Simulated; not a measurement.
# BFH3Si (SMILES F[B][SiH3]) (doublet): what the fields show

```xyz
6

F    -0.5449   -2.3223    0.5851
B     0.2722   -1.3011    0.6466
Si    0.0646    0.5500   -0.1742
H    -1.1779    0.8039   -0.9584
H     1.2475    0.7525   -1.0521
H     0.1384    1.5169    0.9530
```

Computed with UKS BHLYP-D4/cc-pVDZ.

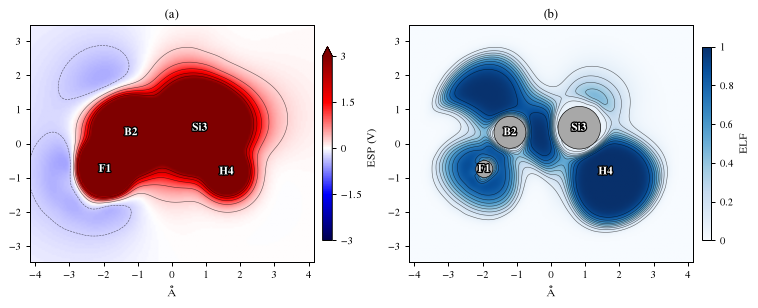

Figure 1. (a) molecular electrostatic potential; (b) electron localisation function on the plane of atoms F1, B2 and Si3. Grey discs cover the atomic cores in the ELF map.

Read the bonding off the picture.

Answer.
- The plane passes through F, B, Si and H nuclei.
- B–F (1.31 Å): the ELF peaks at about 0.85 between the atoms (a shared but strongly polarised pair).
- Si–B (2.04 Å): the ELF peaks at about 1 between the atoms (localised, covalent bonding).
- Si–H (1.49 Å): the ELF climbs to about 1 towards the hydrogen, as it does in any bond to H.
- The ELF also peaks beside F1, away from the bonds: non-bonding electrons, paired or unpaired.
- In this plane, outside the dense part of the molecule, the potential is most negative (−0.5 V) near F1.

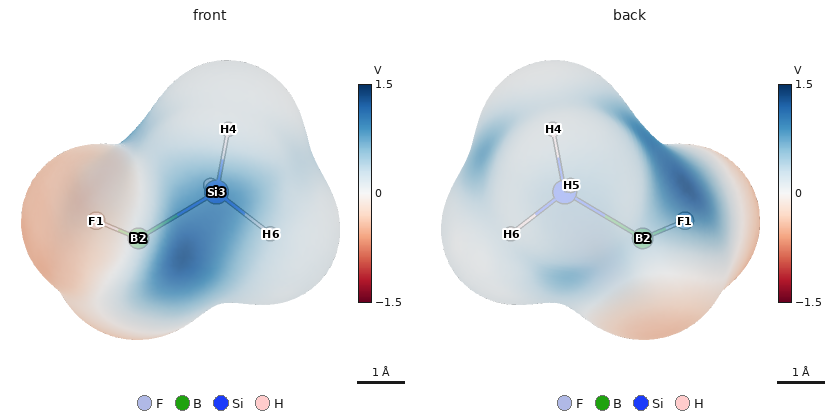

Figure 2. The electrostatic potential painted on the density surface at 0.001 e/bohr³, seen from the front and from behind; the colour scale runs from red (negative) to blue (positive).

Where is the surface potential most negative and most positive?

Answer. The most negative region (about −0.5 V, or −12 kcal/mol for a unit charge) lies over F1, the most positive (about +1.3 V, or +30 kcal/mol for a unit charge) over B2.

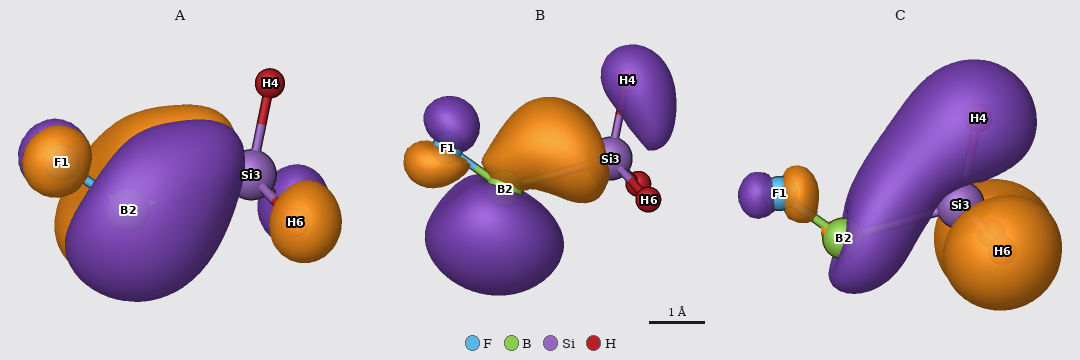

Figure 3. Three frontier orbitals at ±0.1 Å⁻³ᐟ² (orange and purple are the two phases), in no order.

Order the three orbitals by energy and name them. All are α orbitals.

Answer. C is the HOMO−1 (α) (−11.11 eV). By Hirshfeld shares it lies mainly on Si3 (about 40 %), H4 (about 20 %), H5 (about 15 %), H6 (about 15 %) and B2 (about 10 %). B is the HOMO (α) (−6.65 eV). By Hirshfeld shares it lies mainly on B2 (about 65 %), Si3 (about 20 %) and F1 (about 10 %). A is the LUMO (α) (−0.55 eV). Its weight (Hirshfeld) is mainly on B2 (about 60 %), Si3 (about 20 %) and F1 (about 10 %).

What is the gap between the highest occupied and lowest empty α orbitals?

Answer. 6.10 eV between the orbital energies.

Timing: the BHLYP-D4/cc-pVDZ relaxation behind this (6 atoms in its input) took 7.3 s on one thread of Intel Xeon 6975P-C (Granite Rapids), with a peak memory of 0.15 GiB. Launch command: `dft run input.yaml --threads 1 --pin off --max-ram 2048MiB --backend cpu --events-out ev --progress --plain --runs-dir out`. The host was shared with other jobs. The program was a development build.
